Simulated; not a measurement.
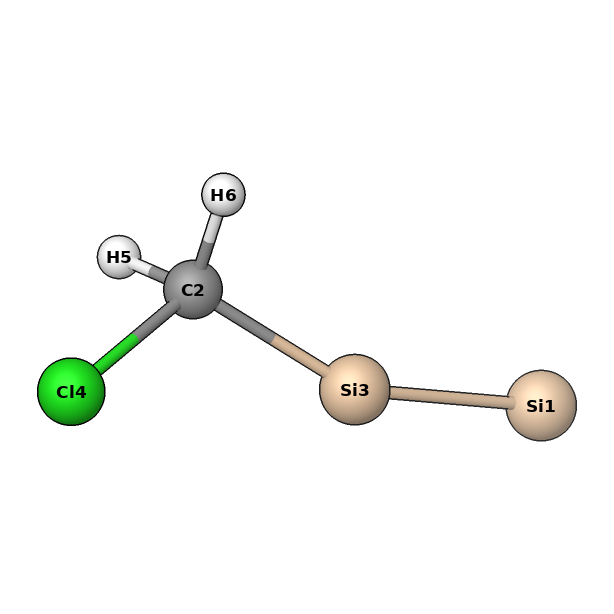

The atoms are numbered. State: charge −1, singlet. The computed structure is the end point of a PBE-D4/def2-SVPD optimisation. No frequency run is at hand to confirm it as a minimum.

**How are the neighbours of atom 3 arranged?**

Si3 has 2 neighbours (Si1 at 2.11, C2 at 1.91 Å); the arrangement is bent.

**Describe the coordination of atom 2.**

C2 has 4 neighbours (Si3 at 1.91, Cl4 at 1.92, H5 at 1.11, H6 at 1.11 Å); the arrangement is tetrahedral.

**What is the dihedral angle Cl4–C2–Si3–Si1?**

180° in size, that is anti.

Time and hardware: the run behind this (6 atoms in its input) took 22 s of wall time on 2 threads of Arm Neoverse V2. The host was shared, and the program was a development build.
